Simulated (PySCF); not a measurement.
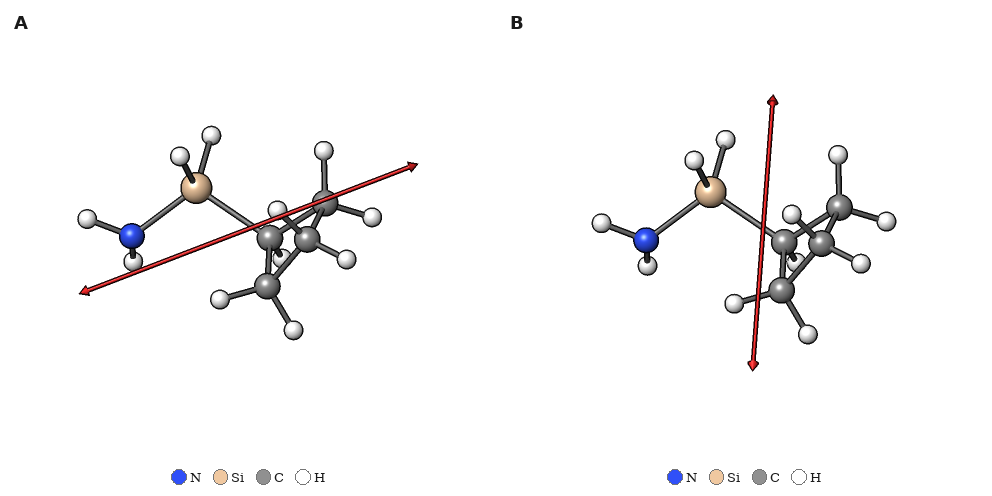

The double arrows show the directions of two transition dipoles from the ground state (lengths mean nothing). The computed structure is the end point of a PBE0-D3(BJ)/def2-SVP optimisation. No frequency run is at hand to confirm it as a minimum. Properties computed with TDDFT ωB97X-D/def2-SVPD, vertical, IEF-PCM cyclohexane (non-equilibrium linear response), core orbitals frozen in the response (PySCF 2.14.0).

Question: One belongs to singlet state 1 and one to singlet state 2. Which is which?

Answer: A: state 2, 7.57 eV (164 nm), oscillator strength 0.033, mainly HOMO → LUMO+1 (weight 0.60).
B: state 1, 6.59 eV (188 nm), oscillator strength 0.028, mainly HOMO → LUMO (weight 0.86).

The TDDFT wB97X-D/def2-SVPD run behind this (17 atoms in its input) took 40 s of wall time on one thread of Intel Xeon Platinum 8259CL, with a peak memory of 1 GiB. The host was shared with other jobs.
